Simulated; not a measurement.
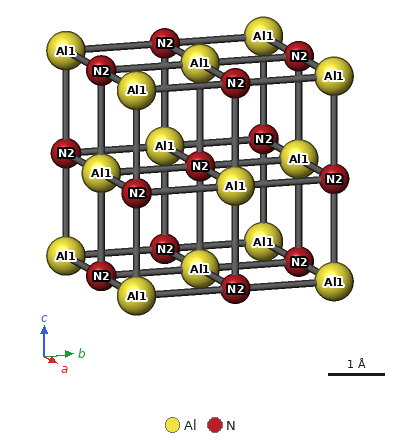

Figure 1. The structure (ball-and-stick view of the cell 4 times as large as that of the calculation, set on its symmetry axes, seen slightly off an axis; atoms are numbered from 1 in the order of the input). Near neighbours in the crystal (not all of them lie inside the picture): Al has 6 N at 1.87 Å; N has 6 Al at 1.87 Å.

**Run report: AlN, single-point calculation**

The run: single-point calculation of AlN (2 atoms in the cell). Method and program: DFT, PBE, PAW with the program's default frozen-core files, scalar-relativistic, no spin polarisation.

Its volume is 0.78 times that of the source entry. It belongs to a series of runs on one base structure; here: volume scaled by 0.78, to set the pressure. Figures and captions count atoms from 1; the log counts them from 0 in places.

Input:
```yaml
crystal:
  lattice:
    - [0.0, 1.8735074009, 1.8735074009]
    - [1.8735074009, 0.0, 1.8735074009]
    - [1.8735074009, 1.8735074009, 0.0]
  atoms:
    - { symbol: Al, position: [0.0, 0.0, 0.0] }
    - { symbol: "N", position: [0.5, 0.5, 0.5] }
kpoints:
  mp_grid: { grid: [17, 17, 17] }
scf:
  occupations: { method: fermi_dirac, width: 0.05 }
hamiltonian:
  xc: pbe
  pseudopotentials: { kind: paw }
output:
  forces: true
  stress: true
  eigenvalues: true
```

Hardware: 1 thread of Arm Neoverse V1, 24 GiB of memory available, shared host.

Launch command:
```bash
dft run input.yaml --threads 1 --pin off --max-ram 3584MiB --backend cpu --events-out ev --progress --plain --runs-dir out
```

Log:
```
Engine: dft, aarch64-unknown-linux-gnu
Pseudopotentials: kind: paw
Pseudopotential: Al, paw, valence charge 3, recommended cutoff 420 eV (normal), Al.paw
Pseudopotential: N, paw, valence charge 5, recommended cutoff 420 eV (normal), N.paw
Functional definition: PBE
  parameter kappa = 0.804
  parameter beta = 0.06672455060314922
  exchange = pbe_x(kappa = kappa, mu = beta*pi^2/3)
  correlation = pbe_c(beta = beta)
Crystal: 2 atoms, lattice volume = 13.152 Å³
Basis set: ecut = 420 eV, 259 PW (Γ), exchange–correlation on 36×36×36 points (8 copies of the dense FFT grid, shifted against one another)
Bands: 8, of which v1, the nominal top of the filled ones, is band 4 counted from 1 (3 counted from 0)
Symmetry: 48 space group operations
Space group: Fm-3m (ITA 225), of the structure as read, at distance tolerance 2.4e-5 Å
k-points: 165 of 4913
Non-local potential: Al, projectors of the file, l = 0: 2, l = 1: 2, l = 2: 1
Non-local potential: N, projectors of the file, l = 0: 2, l = 1: 2, l = 2: 1
PAW form: soft (Blöchl's): semilocal exchange-correlation on the pseudo side does not see the compensation charge
PAW one-centre angular grid: Al, 110 points (default); XC on 64 Gauss nodes
PAW one-centre angular grid: N, 110 points (default); XC on 64 Gauss nodes
Initial density: superposition of atomic densities (neutral atoms: chi_scale 0, normalization atom), corrected by the library's trained network
Initial wavefunctions: pseudopotential atomic-orbital guess
Functional: x = pbe(κ = 0.804, μ = 0.2195149727645171), c = pbe(β = 0.06672455060314922)
SCF iter   1: F=—  HF=-922.959607 eV  |F-HF|=—  |Δ(HF+E_count)|=         —  Δρ=1.08e-2  dr2=1.36e-2  ethr=1.77e-3  ⟨swp⟩=5.0  Hψ=9339  notcnv=0
preconditioner: auto → none  [insulator: Δε(μ)=4.697 eV  Ē_g=19.797 eV  σ=0.050 eV  W_gap=1.00  n_scr=0 (ndim 8)  ℏωp=29.0 eV  f_vac=0.000  D(μ)=0.00/eV (n_scr^D=0)  ε∞_Penn≈3.1]
SCF iter   2: F=—  HF=-922.955168 eV  |F-HF|=—  |Δ(HF+E_count)|=   4.44e-3  Δρ=2.86e-3  dr2=4.10e-4  ethr=1.70e-4  ⟨swp⟩=2.7  Hψ=3565  notcnv=0
SCF iter   3: F=—  HF=-922.955082 eV  |F-HF|=—  |Δ(HF+E_count)|=   8.60e-5  Δρ=1.11e-3  dr2=5.56e-5  ethr=5.13e-6  ⟨swp⟩=2.4  Hψ=1865  notcnv=0
SCF iter   4: F=—  HF=-922.955118 eV  |F-HF|=—  |Δ(HF+E_count)|=   3.56e-5  Δρ=8.12e-5  dr2=2.87e-7  ethr=6.95e-7  ⟨swp⟩=2.0  Hψ=1978  notcnv=0
iter 5 did not close the SCF: its close was put off for the readings that it lacked (scf_convergence_deferred on its scf_iter line)
SCF iter   5: F=-922.955118 eV  HF=-922.955118 eV  |F-HF|=1.25e-9  |Δ(HF+E_count)|=   2.55e-7  Δρ=6.02e-6  dr2=1.40e-9  ethr=3.58e-9  ⟨swp⟩=2.1  Hψ=1986  notcnv=0
SCF iter   6: F=-922.955118 eV  HF=-922.955118 eV  |F-HF|=3.41e-12  |Δ(HF+E_count)|=   1.56e-9  Δρ=2.44e-7  dr2=1.85e-12  ethr=1.75e-11  ⟨swp⟩=1.9  Hψ=5851  notcnv=0
SCF 1 converged in 6 iterations: F = -922.955118 eV  dr2 = 1.85e-12
  greatest PAW one-centre occupation: 0.802 electrons in one spin orbital (limit 2), on the N atom at site 1 (counted from 0), in its partial waves of l = 0
```

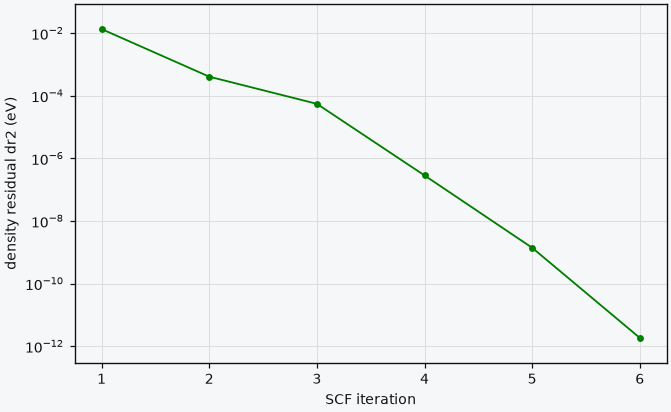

Figure 2. Convergence of the self-consistent field: density residual dr2 against the SCF iteration. The residual falls at every step.

```
SCF converged after 6 iterations
Free energy (F): -922.955118 eV
Harris-Foulkes:  -922.955118 eV  (|F-HF|=3.41e-12)
Internal energy: -922.955118 eV  (E = F + TS)
E sigma→0 (E₀):  -922.955118 eV
Fermi energy:    17.261286 eV
--- Per-component energies (eV) ---
  E_band       = 60.182234
  E_kinetic    = 176.086508
  E_local      = -146.704217  (includes V_loc(G=0)·N_el)
  E_nonlocal   = 56.787372
  E_hartree    = 56.703667
  E_xc         = -106.749300
  E_vxc        = -114.497759  (∫ρ·V_xc dr)
  E_paw        = -596.731312  (= ΣΔE_a)
  E_vpaw       = -24.897116  (= ΣTr[D̂ρ^β])
  E_aug_tail   = 0.000110  (compensation charges beyond the density's cutoff)
  E_ewald      = -362.347945
  E_smearing   = -0.000000  (= −TS)
  E_closure    = 0.000000  (closes the sum)
  Σ components = -922.955118   (vs F -922.955118, Δ=0.00e0)
--- Forces (eV/Å), atoms counted from 1 ---
  atom   1  Al    -0.00000000     0.00000000    -0.00000000
  atom   2  N      0.00000000    -0.00000000    -0.00000000
  max |Σ_I F_I| component: 6.00e-30 eV/Å
--- Stress (GPa, compression-positive) ---
      101.723716      -0.000000       0.000000
        0.000000     101.723716       0.000000
        0.000000      -0.000000     101.723716
  P = ⅓ Tr σ = 101.7237 GPa (1017.237 kbar)
--- Band table (eV; the first three rows and the last of 165) ---
  k-point 0: bands = ["-4.9480", "14.8356", "14.8356", "14.8356", "24.1680", "27.6409", "27.6409", "27.6409"]
  k-point 1: bands = ["-4.8607", "14.4412", "14.7693", "14.7693", "24.3662", "27.2399", "27.7957", "27.7957"]
  k-point 2: bands = ["-4.6006", "13.3933", "14.5860", "14.5860", "24.6453", "26.7471", "28.2016", "28.2016"]
  k-point 164: bands = ["0.7806", "7.5296", "8.0381", "10.3831", "25.4983", "26.2254", "27.3202", "30.2988"]
```

Key numbers:

| quantity | value |
| --- | --- |
| outcome | converged |
| space group (tolerance 0.01 Å) | Fm-3m (225) |
| electrons treated | 8 |
| free energy | −922.9551 eV |
| Fermi energy | 17.261 eV |
| gap on the k-point mesh | 4.83 eV |
| pressure | 101.72 GPa |
| largest force (length of the vector) | under 0.001 eV/Å |
| wall time | 1.6 s |
| peak memory | 0.27 GiB |

Remarks:

The cell is under a pressure of 102 GPa at this level, so it is not at its equilibrium volume.
